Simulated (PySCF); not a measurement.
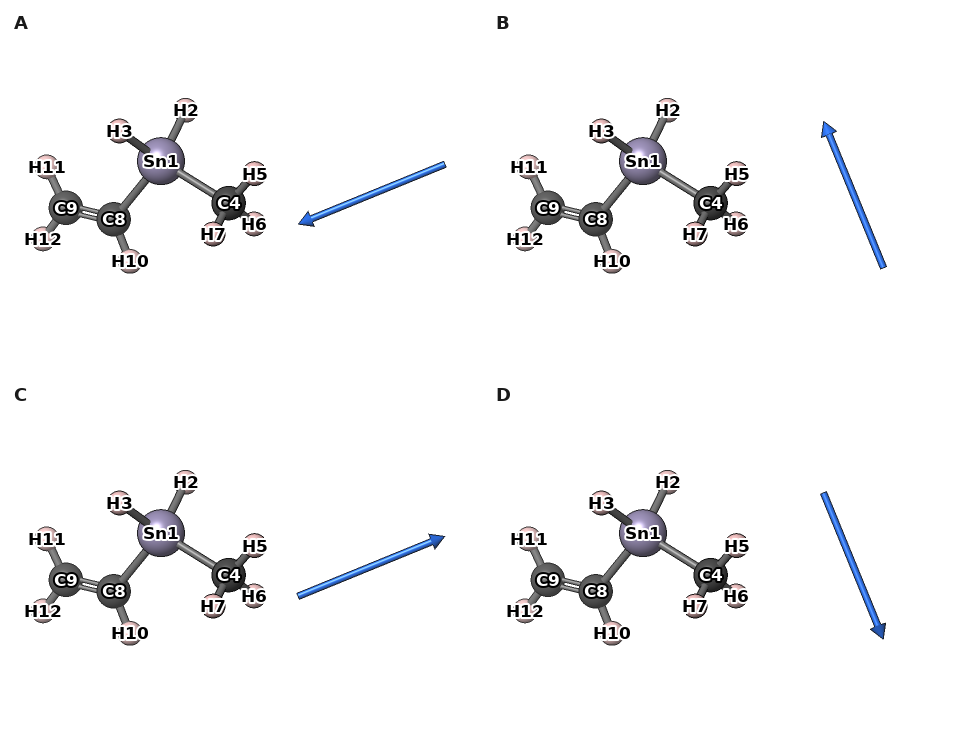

The same molecule four times, each with an arrow. The geometry was computed by an optimisation with PBE0-D3(BJ)/def2-SVP. No frequency run is at hand to confirm it as a minimum. Level of theory: KT2/pcSseg-1 (def2-TZVP on Sn), gas phase, core potentials on Sn (PySCF 2.14.0).

### Which arrow points along the dipole moment, from the negative to the positive end?

D. The dipole moment is 0.70 D; it points from the side of H2, H3, H11 to the side of H6, H7 (the outermost atoms at the two ends).

Time and hardware: the KT2/pcSseg-1 Sn:def2-TZVP NMR shielding run behind this (12 atoms in its input) took 14 s on one thread (processor not recorded).
